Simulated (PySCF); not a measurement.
**One shape, several levels: singlet [C3H3]−**

Aim: a comparison of 6 runs (BHLYP/def2-SVPD, BLYP/def2-SVPD, M06-L/def2-SVPD, TPSS/def2-SVPD, revPBE/def2-SVPD, SCS-MP2/def2-SVPD) of singlet [C3H3]−. The job is set up through a Python script.

The results are computed with PySCF 2.14.0.

1 further run of the same task is left out (set aside as unsound or not needed).

### Step 1. Starting point

[C3H3]−: 6 atoms, total charge -1, spin state singlet. As SMILES of the parent species, `[CH]1C=C1`. The shape is that of a PBE0-D4/def2-TZVP optimisation. That shape belongs to the parent species and isn't relaxed for this state.

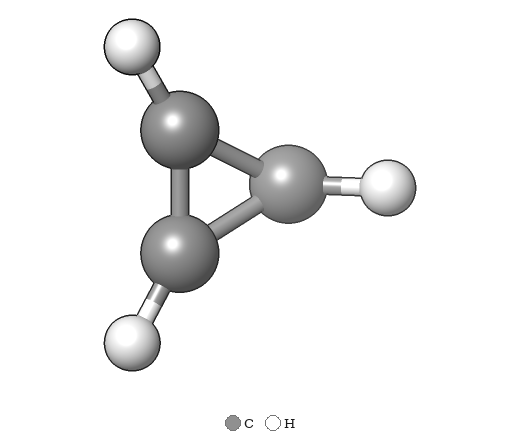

The structure, seen from a chosen angle (carbon grey, hydrogen white).

### Step 2. The energy at BHLYP/def2-SVPD (run 1)

job.py

```python
from pyscf import gto, dft

molecule = gto.M(
    atom=[
    ('C', (-0.672510, -0.511460, -0.389220)),
    ('C', (0.569550, 0.236690, -0.449260)),
    ('C', (0.154530, -0.120620, 0.737460)),
    ('H', (-1.684210, -0.200530, -0.649440)),
    ('H', (1.315420, 0.727680, -1.051860)),
    ('H', (0.317210, -0.131770, 1.802310)),
],
    basis='def2-svpd',
    max_memory=1860,
    verbose=3,
    charge=-1,
    spin=0,
)

ks = dft.RKS(molecule)
ks.xc = 'bhandhlyp'
ks.grids.level = 5
ks.conv_tol = 1e-10
ks.kernel()
if not ks.converged:
    ks = ks.newton().run(ks.mo_coeff, ks.mo_occ)

e_final = ks.e_tot
print('E = %.10f Eh' % e_final)
```

Launch:

```
OMP_NUM_THREADS=1 python job.py
```

The program printed:

```text
converged SCF energy = -115.736718064223
E = -115.7367180642 Eh
```

It took 14 s on 1 thread of Arm Neoverse V1, shared host; peak memory 0.4 GiB.

### Step 3. A single-point energy at BLYP/def2-SVPD (run 2)

input.py

```python
from pyscf import gto, dft

mol = gto.M(
    atom='''
C       -0.672510      -0.511460      -0.389220
C        0.569550       0.236690      -0.449260
C        0.154530      -0.120620       0.737460
H       -1.684210      -0.200530      -0.649440
H        1.315420       0.727680      -1.051860
H        0.317210      -0.131770       1.802310
''',
    basis='def2-svpd',
    max_memory=1860,
    verbose=3,
    spin=0,
    charge=-1,
)

mf = dft.RKS(mol)
mf.xc = 'blyp'
mf.conv_tol = 1e-10
mf.grids.level = 5
mf.kernel()
if not mf.converged:
    mf = mf.newton().run(mf.mo_coeff, mf.mo_occ)

e_final = mf.e_tot
print(f'total energy: {e_final:.8f} hartree')
```

Launch:

```
OMP_NUM_THREADS=1 python input.py
```

The program printed:

```text
converged SCF energy = -115.768051180057
total energy: -115.76805118 hartree
```

Wall time 15 s (1 thread of Arm Neoverse V1, shared host); peak memory 0.4 GiB.

Runs 3 to 5 aren't shown in full; the table further down has their settings and results.

### Step 4. A single-point energy at SCS-MP2/def2-SVPD (run 6)

input.xyz

```xyz
6
C3H3
C     -0.672510    -0.511460    -0.389220
C      0.569550     0.236690    -0.449260
C      0.154530    -0.120620     0.737460
H     -1.684210    -0.200530    -0.649440
H      1.315420     0.727680    -1.051860
H      0.317210    -0.131770     1.802310
```

input.py

```python
from pyscf import gto, mp

mol = gto.M(
    atom='input.xyz',
    max_memory=1860,
    basis='def2-svpd',
    verbose=4,
    spin=0,
    charge=-1,
)

mf = mol.RHF()
mf.conv_tol = 1e-10
mf.kernel()
if not mf.converged:
    mf = mf.newton().run(mf.mo_coeff, mf.mo_occ)

pt = mp.MP2(mf, frozen=3).run()
etot = mf.e_tot + 1.2 * pt.e_corr_os + pt.e_corr_ss / 3
print('Final energy', etot)
```

Launch:

```
OMP_NUM_THREADS=1 python input.py
```

The program printed:

```text
PySCF version 2.14.0

[INPUT] num. atoms = 6
[INPUT] num. electrons = 22
[INPUT] charge = -1
[INPUT] spin (= nelec alpha-beta = 2S) = 0
[INPUT] symmetry False subgroup None
[INPUT] Mole.unit = angstrom
[INPUT] Symbol           X                Y                Z      unit          X                Y                Z       unit  Magmom
[INPUT]  1 C     -0.672510000000  -0.511460000000  -0.389220000000 AA   -1.270859716031  -0.966519323670  -0.735519202203 Bohr   0.0
[INPUT]  2 C      0.569550000000   0.236690000000  -0.449260000000 AA    1.076293514246   0.447279276423  -0.848978358722 Bohr   0.0
[INPUT]  3 C      0.154530000000  -0.120620000000   0.737460000000 AA    0.292019378029  -0.227938765145   1.393597427822 Bohr   0.0
[INPUT]  4 H     -1.684210000000  -0.200530000000  -0.649440000000 AA   -3.182695636254  -0.378946779759  -1.227263734338 Bohr   0.0
[INPUT]  5 H      1.315420000000   0.727680000000  -1.051860000000 AA    2.485783538775   1.375115906324  -1.987727321385 Bohr   0.0
[INPUT]  6 H      0.317210000000  -0.131770000000   1.802310000000 AA    0.599440023973  -0.249009211434   3.405872291565 Bohr   0.0

nuclear repulsion = 58.2705418180085
number of shells = 36
number of NR pGTOs = 120
number of NR cGTOs = 84
basis = def2-svpd
ecp = {}

******** <class 'pyscf.scf.hf.RHF'> ********
method = RHF
initial guess = minao
damping factor = 0
level_shift factor = 0
DIIS = <class 'pyscf.scf.diis.CDIIS'>
diis_start_cycle = 1
diis_space = 8
diis_damp = 0
SCF conv_tol = 1e-10
SCF conv_tol_grad = None
SCF max_cycles = 50
direct_scf = True
direct_scf_tol = 1e-13
Set gradient conv threshold to 1e-05
Initial guess from minao.
init E= -115.827206391252
  HOMO = -0.0526449433851903  LUMO = 0.0473298489497997  gap/eV = 2.72045
cycle= 1 E= -114.941608641188  delta_E= 0.886  |g|= 0.431  |ddm|= 3.19
  HOMO = 0.121705988615568  LUMO = 0.252668687393471  gap/eV = 3.56368
cycle= 2 E= -114.995220712541  delta_E= -0.0536  |g|= 0.226  |ddm|= 1.58
  HOMO = 0.0472224574172007  LUMO = 0.258539068762823  gap/eV = 5.75022
cycle= 3 E= -115.009449815342  delta_E= -0.0142  |g|= 0.049  |ddm|= 0.388
  HOMO = 0.0493642871784434  LUMO = 0.259458771937324  gap/eV = 5.71696
cycle= 4 E= -115.010907438698  delta_E= -0.00146  |g|= 0.0117  |ddm|= 0.397
  HOMO = 0.0491611574386042  LUMO = 0.258777905687416  gap/eV = 5.70396
cycle= 5 E= -115.011156491108  delta_E= -0.000249  |g|= 0.00675  |ddm|= 0.292
  HOMO = 0.0494579566998645  LUMO = 0.258741109826326  gap/eV = 5.69488
cycle= 6 E= -115.011259519721  delta_E= -0.000103  |g|= 0.00363  |ddm|= 0.258
  HOMO = 0.0489172810816347  LUMO = 0.258589695158496  gap/eV = 5.70548
cycle= 7 E= -115.01130892484  delta_E= -4.94e-05  |g|= 0.00125  |ddm|= 0.292
  HOMO = 0.0488377821178085  LUMO = 0.25852664598152  gap/eV = 5.70592
cycle= 8 E= -115.011314763265  delta_E= -5.84e-06  |g|= 0.000443  |ddm|= 0.115
  HOMO = 0.0488353091222944  LUMO = 0.258505049673033  gap/eV = 5.70540
cycle= 9 E= -115.01131557519  delta_E= -8.12e-07  |g|= 0.000209  |ddm|= 0.0434
  HOMO = 0.0488322520474807  LUMO = 0.258506674963841  gap/eV = 5.70553
cycle= 10 E= -115.01131578923  delta_E= -2.14e-07  |g|= 9.44e-05  |ddm|= 0.024
  HOMO = 0.0488300395532537  LUMO = 0.258506946214991  gap/eV = 5.70560
cycle= 11 E= -115.011315840905  delta_E= -5.17e-08  |g|= 3.08e-05  |ddm|= 0.0148
  HOMO = 0.0488324360335612  LUMO = 0.258507406225264  gap/eV = 5.70555
cycle= 12 E= -115.011315845502  delta_E= -4.6e-09  |g|= 1.18e-05  |ddm|= 0.00476
  HOMO = 0.0488302682734787  LUMO = 0.258507390982271  gap/eV = 5.70561
cycle= 13 E= -115.011315845776  delta_E= -2.74e-10  |g|= 3.06e-06  |ddm|= 0.00117
  HOMO = 0.0488305697339717  LUMO = 0.258507437050281  gap/eV = 5.70560
cycle= 14 E= -115.011315845786  delta_E= -9.69e-12  |g|= 1.27e-06  |ddm|= 0.000129
  HOMO = 0.0488305722115054  LUMO = 0.258507419992755  gap/eV = 5.70560
Extra cycle  E= -115.011315845787  delta_E= -7.96e-13  |g|= 8.02e-07  |ddm|= 1.59e-05
converged SCF energy = -115.011315845787

******** <class 'pyscf.mp.mp2.RMP2'> ********
nocc = 8, nmo = 81
frozen orbitals 3
E(RMP2) = -115.440881304396  E_corr = -0.42956545860893
E(SCS-RMP2) = -115.433137505202  E_corr = -0.421821659415526
E_corr(same-spin) = -0.10806564336368
E_corr(oppo-spin) = -0.32149981524525
Final energy -115.43313750520217
```

Run time: 1.8 s. Hardware: 1 thread of Arm Neoverse V1, shared host; peak memory 0.18 GiB.

### Step 5. All runs side by side

```tsv
run	level	integration grid	frozen core orbitals	energy (Eh)	HOMO energy (eV)	LUMO energy (eV)	HOMO–LUMO gap (eV)	wall time
1	BHLYP/def2-SVPD	5	–	-115.736718	2.62	5.78	3.16	14 s
2	BLYP/def2-SVPD	5	–	-115.768051	4.41	4.69	0.28	15 s
3	M06-L/def2-SVPD	5	–	-115.808501	4.36	5.02	0.66	29 s
4	TPSS/def2-SVPD	5	–	-115.847370	4.38	4.84	0.46	32 s
5	revPBE/def2-SVPD	5	–	-115.795374	4.40	4.69	0.29	14 s
6	SCS-MP2/def2-SVPD	–	3	-115.433138	1.33	7.03	5.71	1.8 s
```

### Step 6. What came out

| quantity | value |
| --- | --- |
| run 6: total energy | -115.43314 Eh |
| run 6: HOMO energy (Hartree–Fock orbitals) | 1.33 eV |
| run 6: LUMO energy (Hartree–Fock orbitals) | 7.03 eV |
| run 6: HOMO–LUMO gap (to an unbound level, set by the basis) | 5.71 eV |
| run 6: correlation energy (3 core orbitals frozen) | -421.8 mEh |

What this shows: Over runs 1, 2, 3, 4, 5 the HOMO–LUMO gap runs from 0.28 eV (BLYP/def2-SVPD) to 3.16 eV (BHLYP/def2-SVPD). The empty levels of an anion lie above zero and hang on the basis. Totals of different functionals can't be ranked against each other. In runs 1, 2, 3, 4, 5, 6 the HOMO lies above zero, so the outermost electron may be held by the basis alone. All runs together took 1.8 min, the longest 32 s.
